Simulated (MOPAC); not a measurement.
# C2H3ClFN (SMILES C/N=C(\F)Cl) at PM6-D3H4

Aim: the vertical ionisation energy of C2H3ClFN at PM6-D3H4, from 2 runs. 

The results are computed with MOPAC 23.2.5.

3 further runs of the same task are left out: 1 that didn't finish, 2 set aside as unsound or not needed.

**1. The structure to begin with**

C2H3ClFN has 8 atoms, charge 0, and is taken as a singlet. SMILES: `C/N=C(\F)Cl`. The shape was relaxed beforehand at PM6-D3H4.

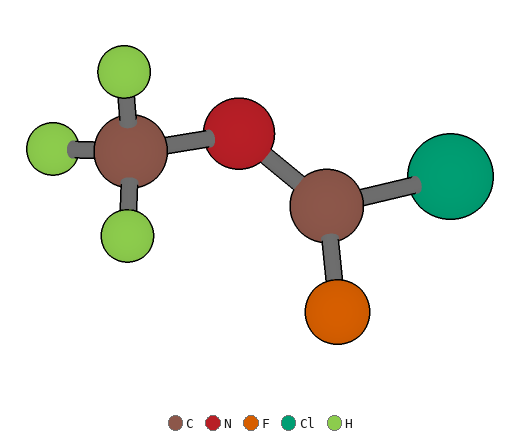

The structure, seen from a chosen angle (carbon brown, nitrogen red, fluorine orange, chlorine teal, hydrogen green).

**2. Vibrational wavenumbers at PM6-D3H4**

c2h3clfn.mop reads:

```
pm6-d3h4 thermo(200,600,200) singlet force aux(precision=6) threads=1
PM6-D3H4 frequencies
CN=C(F)Cl
C     -1.106774 +1     0.355679 +1     0.013444 +1
N      0.318040 +1     0.546566 +1    -0.259398 +1
C      1.233442 +1    -0.310985 +1    -0.057323 +1
F      1.077095 +1    -1.551214 +1     0.442455 +1
Cl     2.886954 +1     0.014353 +1    -0.414411 +1
H     -1.409026 +1     1.178983 +1     0.717802 +1
H     -1.388559 +1    -0.632879 +1     0.449288 +1
H     -1.642257 +1     0.504019 +1    -0.964527 +1
```

Started as:

```
$ mopac c2h3clfn.mop
```

c2h3clfn.out:

```text
MOPAC v23.2.5
PM6-D3H4 CALCULATION RESULTS
[...]
           Empirical Formula: C2 H3 N F Cl  =     8 atoms
      MOLECULAR POINT GROUP   :   Cs
[...]
 DIPOLE           X         Y         Z       TOTAL
 POINT-CHG.    -1.694    -0.794     0.002     1.871
 HYBRID        -0.138     0.893    -0.000     0.903
 SUM           -1.832     0.099     0.002     1.835
          GRADIENT NORM =   0.01846
[...]
         ENERGY IS NOT MEANINGFULL. ZERO POINT ENERGY PRINTED
[...]
 FREQUENCY          -154.42         C 1 -- H 8         +33.7% (-99.9%)      0.4%
[...]
 FREQUENCY           211.44         C 1 -- N 2         +24.5% (270.0%)      0.3%
[...]
 FREQUENCY          1786.54         N 2 -- C 3         +50.9% ( 98.1%)     99.4%
[...]
 FREQUENCY          2637.57         C 1 -- H 6         +49.2% ( 72.8%)     97.9%
[...]
 FREQUENCY          2641.83         C 1 -- H 7         +66.1% ( 84.4%)     99.5%
[...]
 FREQUENCY          2819.96         C 1 -- H 8         +33.8% ( 54.6%)     97.5%
[...]
   TEMP. (K)   PARTITION FUNCTION   H.O.F.    ENTHALPY  HEAT CAPACITY ENTROPY
                                   KCAL/MOL   CAL/MOLE    CAL/K/MOL  CAL/K/MOL
 298.00  VIB.     0.6856D+01                  1688.7296    11.7240     9.4925
         ROT.     0.1330D+06                   888.2803     2.9808    26.4256
         INT.     0.9116D+06                  2577.0099    14.7048    35.9181
         TRA.     0.9023D+27                  1480.4672     4.9680    39.5786
         TOT.                      -32.705    4057.4771    19.6728    75.4967
 200.00  VIB.     0.2738D+01                   717.4076     8.0690     5.5883
         ROT.     0.7311D+05                   596.1613     2.9808    25.2370
[...]
           FORCE CONSTANT IN CARTESIAN COORDINATES (Millidynes/A)
    ATOM   CHEMICAL       X               Y               Z
   NUMBER   SYMBOL  FORCE CONSTANT  FORCE CONSTANT  FORCE CONSTANT
      1       C        7.260476        6.204898        5.864396
      2       N       11.131146        8.518871        1.165133
      3       C        8.463932       11.671044        1.703664
      4       F        1.572031        6.202656        0.229838
      5      Cl        4.578903        0.619680        0.162288
      6       H        1.053297        1.465774        2.870666
      7       H        1.455064        3.448833        0.597334
      8       H        1.053929        1.464136        2.871673
[...]
 * JOB ENDED NORMALLY *
[...]
```

It took 0.12 s on 1 thread of AMD EPYC 9R45 (Zen 5), shared host.

**3. The doublet cation: the energy at PM6-D3H4**

input.mop reads:

```
DISP 1SCF CHARGE=1 PM6-D3H4 AUX(PRECISION=6) T=10M THREADS=1


C     -1.106774 +1     0.355679 +1     0.013444 +1
N      0.318040 +1     0.546566 +1    -0.259398 +1
C      1.233442 +1    -0.310985 +1    -0.057323 +1
F      1.077095 +1    -1.551214 +1     0.442455 +1
Cl     2.886954 +1     0.014353 +1    -0.414411 +1
H     -1.409026 +1     1.178983 +1     0.717802 +1
H     -1.388559 +1    -0.632879 +1     0.449288 +1
H     -1.642257 +1     0.504019 +1    -0.964527 +1
```

Started as:

```
$ mopac input.mop
```

input.out (excerpt; [...] marks lines left out):

```text
MOPAC v23.2.5
PM6-D3H4 CALCULATION RESULTS
[...]
           Empirical Formula: C2 H3 N F Cl  =     8 atoms
      MOLECULAR POINT GROUP   :   Cs
[...]
     SCF FIELD WAS ACHIEVED
[...]
                              SUM =        202.47651 KCAL/MOL = FINAL HEAT OF FORMATION
          TOTAL ENERGY            =      -1180.13197 EV
          ELECTRONIC ENERGY       =      -3332.91680 EV
          CORE-CORE REPULSION     =       2152.78484 EV
          COSMO AREA              =        116.04 SQUARE ANGSTROMS
          COSMO VOLUME            =        100.10 CUBIC ANGSTROMS
          IONIZATION POTENTIAL    =         16.245656 EV
          ALPHA SOMO LUMO (EV)    =        -16.623 -6.597
          BETA  SOMO LUMO (EV)    =        -16.246 -9.415
          NO. OF ALPHA ELECTRONS  =         15
          NO. OF BETA  ELECTRONS  =         14
          MOLECULAR WEIGHT        =         95.5038         POINT GROUP:  Cs
[...]
              NET ATOMIC CHARGES AND DIPOLE CONTRIBUTIONS
  ATOM NO.   TYPE          CHARGE      No. of ELECS.   s-Pop       p-Pop       d-Pop
    1          C          -0.377196        4.3772     1.12365     3.25354
    2          N           0.197819        4.8022     1.50751     3.29467
    3          C           0.152815        3.8472     1.15296     2.69422
    4          F           0.056367        6.9436     1.97646     4.96717
    5         Cl           0.220027        6.7800     1.99331     4.77876     0.00790
    6          H           0.242298        0.7577     0.75770
    7          H           0.266304        0.7337     0.73370
    8          H           0.241565        0.7584     0.75844
 DIPOLE           X         Y         Z       TOTAL
 POINT-CHG.    -5.018     1.381     0.175     5.208
 HYBRID         0.270     0.147    -0.090     0.320
 SUM           -4.749     1.528     0.085     4.989
[...]
                    (S**2)  =    0.856269
[...]
 * JOB ENDED NORMALLY *
[...]
```

It took 0.04 s on 1 thread of AMD EPYC 9R45 (Zen 5), shared host.

**4. Outcome**

At PM6-D3H4:

| quantity | value |
| --- | --- |
| run 2, PM6-D3H4: heat of formation | -32.7 kcal/mol |
| run 2, PM6-D3H4: lowest harmonic wavenumber | 154i cm⁻¹ (imaginary) |
| run 2, PM6-D3H4: highest harmonic wavenumber | 2820 cm⁻¹ |
| doublet cation: total energy | -43.36905 Eh |
| doublet cation: HOMO energy (over α and β) | -16.25 eV |
| doublet cation: LUMO energy (over α and β) | -9.41 eV |
| doublet cation: dispersion energy | -1.87 kJ/mol |
| doublet cation: heat of formation | 202.5 kcal/mol |
| doublet cation: ⟨S²⟩ | 0.856 |
| vertical ionisation energy (to the doublet cation) | 10.198 eV |

In words: The vertical ionisation energy comes to 10.20 eV (984 kJ/mol). 1 mode is imaginary (lowest 154i cm⁻¹): a first-order saddle point. ⟨S²⟩ (doublet cation) is 0.86 where a pure doublet has 0.75: the reference is spin-contaminated.
